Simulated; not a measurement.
# WSSe/WSSe (bilayer of trigonal-prismatic sheets): band edges against the vacuum level, part 2 of 2

Wanted: ionisation potential and electron affinity of WSSe/WSSe (bilayer of trigonal-prismatic sheets) from density functionals and G0W0.

Density functionals and G0W0, plane waves, PAW, Coulomb interaction cut off across the vacuum. Known limits of the many-body steps: not at the basis limit; coarse mesh for a sheet; no spin-orbit coupling.

So far. Step 2 (PBE, 9×9×1 mesh): The gap is indirect, with the least direct gap 0.05 eV higher. Step 3 (HSE06, 6×6×1 mesh): The gap stands +0.50 eV against PBE, and the conduction bottom moves to (0.333, 0.333, 0.000).

### Step 4. G0W0@PBE, 268 bands, 6×6×1 mesh

G0W0 replaces the xc potential by the self-energy, built once from these orbitals. Only a window of levels is corrected, while the sums run over the empty bands that the input names. This step takes PAW set soft_1 files.

This step: G0W0 on PBE, plane waves, PAW; PAW set soft_1.

Input file input.yaml:

```yaml
crystal:
  lattice:
    - [3.218727622, 0.0, 0.0]
    - [-1.609363811, 2.7874998886, 0.0]
    - [0.0, 0.0, 43.4]
  atoms:
    - { symbol: W, position: [0.3333333333, 0.6666666667, 0.4232864037] }
    - { symbol: S, position: [0.6666666667, 0.3333333333, 0.4587960503] }
    - { symbol: Se, position: [0.6666666667, 0.3333333333, 0.3836754052] }
    - { symbol: W, position: [0.3333333333, 0.6666666667, 0.5807617583] }
    - { symbol: S, position: [0.6666666667, 0.3333333333, 0.6163245948] }
    - { symbol: Se, position: [0.6666666667, 0.3333333333, 0.541170119] }
  periodic: [true, true, false]
kpoints:
  mp_grid: { grid: [6, 6, 1] }
hamiltonian:
  xc: pbe
  pseudopotentials: { kind: paw, paw: { folder: soft_1 } }
scf:
  occupations: { method: fixed }
gw:
  n_empty_bands: 232
  ecut_chi: 41
  qp_bands: [v2, c2]
  qp_kpoints: band_edges
  screening: { model: contour_deformation }
```

On the command line:

```bash
dft run input.yaml --threads 4 --pin off --max-ram 17510MiB --backend cpu --events-out ev --progress --plain --runs-dir out
```

Numbers of over 12 decimals in the logs are rounded to 6 here.

The log of the run:

```text
[...]
Crystal: 6 atoms, lattice volume = 389.394 Å³
Basis set: ecut = 420 eV, 7717 PW (Γ)
Bands: 44, of which v1, the nominal top of the filled ones, is band 36 counted from 1 (35 counted from 0)
Symmetry: 6 space group operations
[...]
k-points: 7 of 36 (time reversal used)
[...]
1    38     -3.0254   -13.3768    -3.5874   -17.7583  0.7550    -2.2139    -2.2313  root
[...]
6    35     -5.7317   -18.6284     0.9000   -17.8976  0.7481    -5.5629    -5.5624  root
     6    36     -5.0574   -18.6150     0.8982   -17.8932  0.7478    -4.8815    -4.8810  root
     6    37     -3.9094   -15.6333    -3.3179   -19.8030  0.7467    -3.0377    -3.0576  root
     6    38     -3.2312   -15.6364    -3.3111   -19.8097  0.7459    -2.3492    -2.3690  root
[key lines of the parts left out:]
SCF converged after 14 iterations
Free energy (F): -33518.179307 eV
Fermi energy:    -5.057446 eV
```

Elapsed: 2.1 min, on 4 threads of Arm Neoverse V1, shared host; peak memory 2.7 GiB; 8.2 min of CPU time.

Numbers from this step:

```yaml
bands_summed: 268
plane_waves_in_the_screening_matrix: 243
g0w0_gap_on_the_mesh: 1.616 eV
k_of_the_valence_top: 0.3333, 0.3333, 0
k_of_the_conduction_bottom: 0.1667, 0.1667, 0
starting_gap_on_the_mesh: 1.098 eV
least_direct_g0w0_gap_on_the_computed_points: 1.823 eV
```

The gap on the mesh goes from 1.10 eV to 1.62 eV, a correction of +0.52 eV. Between the two edge states, bare exchange in place of the xc potential would open the gap by 4.61 eV, and correlation takes back 4.09 eV.

### Step 5. G0W0@PBE, 610 bands, 6×6×1 mesh

Another rung: the empty bands reach about as high as the screening cutoff, so the two stay in balance.

Changes to input.yaml since step 4:

```diff
@@ -20,5 +20,6 @@
   occupations: { method: fixed }
+  convergence: { dr2_threshold: 1.0e-10 }
 gw:
-  n_empty_bands: 232
-  ecut_chi: 41
+  n_empty_bands: 574
+  ecut_chi: 75.0
   qp_bands: [v2, c2]
```

The log of the run:

```text
[...]
Crystal: 6 atoms, lattice volume = 389.394 Å³
Basis set: ecut = 420 eV, 7717 PW (Γ)
Bands: 44, of which v1, the nominal top of the filled ones, is band 36 counted from 1 (35 counted from 0)
Symmetry: 6 space group operations
[...]
k-points: 7 of 36 (time reversal used)
[...]
4    38     -3.2851   -13.3264    -3.6092   -17.3801  0.7481    -2.8360    -2.8406  root *
[...]
6    35     -5.7316   -18.6284     0.5973   -17.8976  0.7418    -5.8654    -5.8651  root
     6    36     -5.0574   -18.6150     0.5905   -17.8932  0.7414    -5.1890    -5.1887  root
     6    37     -3.9093   -15.6333    -3.6486   -19.8030  0.7390    -3.3819    -3.3882  root
     6    38     -3.2311   -15.6364    -3.6478   -19.8097  0.7381    -2.6993    -2.7057  root
[key lines of the parts left out:]
SCF converged after 19 iterations
Free energy (F): -33518.179307 eV
Fermi energy:    -5.057425 eV
```

The job ended after 13 min (4 threads; peak memory 7.4 GiB).

Numbers from this step:

```yaml
bands_summed: 610
plane_waves_in_the_screening_matrix: 553
g0w0_gap_on_the_mesh: 1.649 eV
k_of_the_valence_top: 0.3333, 0.3333, 0
k_of_the_conduction_bottom: 0.1667, 0.1667, 0
starting_gap_on_the_mesh: 1.098 eV
least_direct_g0w0_gap_on_the_computed_points: 1.800 eV
```

Against the run with 6×6×1 mesh, 232 empty bands, screening to 41 eV, PAW set soft_1 files, the gap moves by +0.03 eV.

### Step 6. Edges on one scale

Energies in eV below the vacuum level of the top face. Times are wall times on 4 threads of Arm Neoverse V1, shared host, good to a factor of about two.

```
              level   mesh  ionisation potential  electron affinity  difference     time
                PBE  9×9×1                  5.77               4.67        1.09     16 s
              HSE06  6×6×1                  6.17               4.57        1.60  2.5 min
G0W0@PBE, 268 bands  6×6×1                  5.59               3.97        1.62  2.1 min
G0W0@PBE, 610 bands  6×6×1                  5.89               4.24        1.65   13 min
```

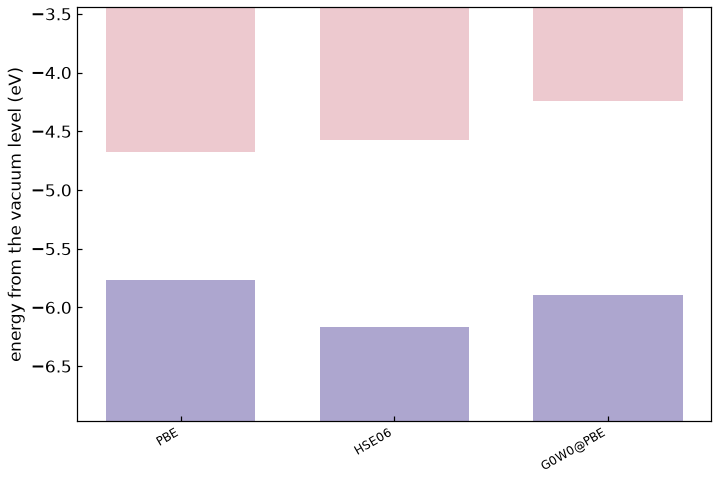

Valence (lower) and conduction (upper) bands against the vacuum level.

### Step 7. Outcome

| Quantity | Value |
| --- | --- |
| PBE | IP 5.77 eV, EA 4.67 eV |
| HSE06 | IP 6.17 eV, EA 4.57 eV |
| G0W0@PBE, 610 bands (short of the band limit) | IP 5.89 eV, EA 4.24 eV |
| estimated G0W0 limit | IP 6.13 eV, EA 4.46 eV |
| known limits | not at the basis limit; coarse mesh for a sheet; no spin-orbit coupling |

From 268 to 610 bands the ionisation potential grows by +0.31 eV while the gap changes by +0.03 eV. A line in one over the bands estimates limits of 6.13 eV and 4.46 eV. Against PBE, G0W0 at that limit moves the valence edge by −0.37 eV and the conduction edge by +0.21 eV. The sheet has a dipole: the vacuum levels of its two faces differ (by 1.42 eV in one of the runs), so the bottom face's values shift. Absolute G0W0 levels, the valence edge above all, usually converge more slowly with bands than the gap, and all values hold for this one mesh. The mesh in the plane is coarse for a sheet; gap and any exciton binding can still move on denser ones. The many-body steps are scalar-relativistic: spin-orbit coupling is not in them.

[Paths, hosts, dates, memory and timing lines, banners, echoed tables and standing remarks are left out of the program output.]

[Logs are printed without paths, hosts, clocks, repeated set-up lines and the standing remarks that a program may print on its own settings, such as how far it seeks lower states.]

[Runs of the session that timed out or met a known fault of the program may be left out.]

[Cells called generated may have been cut or substituted from an entry of the Crystallography Open Database or the Materials Project.]

[Hosts, paths, dates, database ids (printed as entryN), source tags and the programs' standing remarks are cut or masked in the printed files.]
